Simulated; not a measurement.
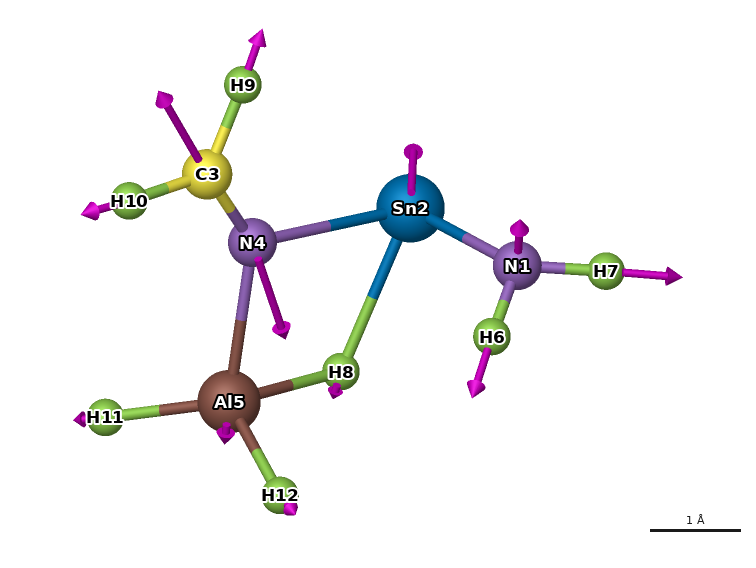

Arrows show the forces on the atoms, 2 Å of arrow for 1 eV/Å; forces under a tenth of the largest aren't drawn. Level of theory: PBE-D4/def2-TZVPP.

Question: Which bond do the forces act along most?

Answer: C3–N4, now 1.255 Å: the forces push its atoms apart, so a first step downhill lengthens it.

List the force components in the frame of the picture (x right, y up, z towards the viewer), in eV/Å.

```
atom     Fx     Fy     Fz
  N1   0.01   0.18   0.21
 Sn2   0.01   0.27  −0.46
  C3  −0.23   0.39   0.41
  N4   0.15  −0.45  −0.37
 Al5  −0.01  −0.11  −0.08
  H6  −0.09  −0.27   0.19
  H7   0.34  −0.03  −0.07
  H8  −0.02  −0.08  −0.05
  H9   0.08   0.23   0.06
 H10  −0.20  −0.06   0.14
 H11  −0.10  −0.01  −0.05
 H12   0.05  −0.06   0.08
```

Cost: the PBE-D4/def2-TZVPP single point behind this (12 atoms in its input) took 8 s on one NVIDIA H100 GPU, with 2 threads of AMD EPYC 7R13. The host and GPU were shared, and the program was a development build.
